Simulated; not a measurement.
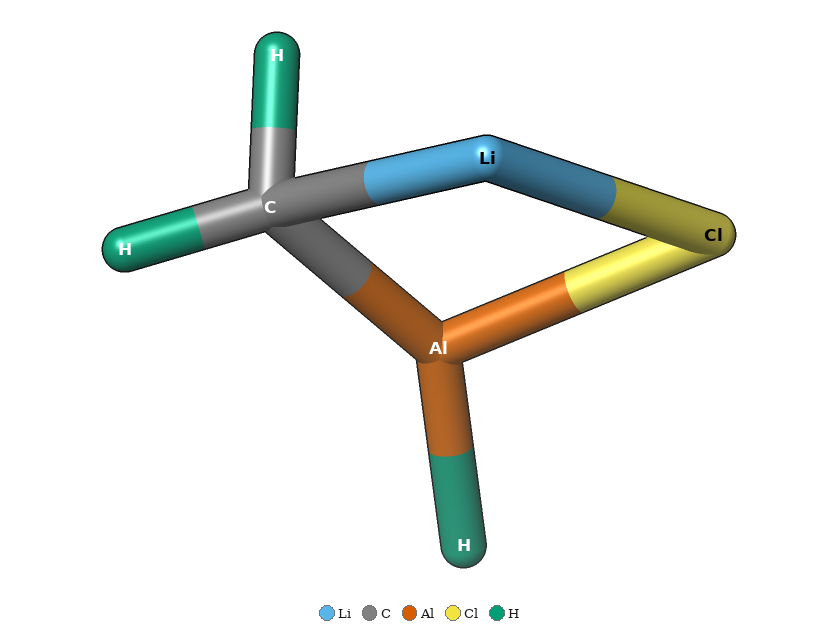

The computed structure is the end point of a PBE-D4/def2-SVP optimisation. No frequency run is at hand to confirm it as a minimum. Properties computed with RKS PBE-D4/def2-SVP.

Q: What is the dispersion correction?

A: −13.5 kJ/mol.

Q: Give the dipole moment at this level.

A: 3.18 D.

The run behind this (7 atoms in its input) took 15 s on 2 threads of Arm Neoverse V2. The host was shared with other jobs. The program was a development build.
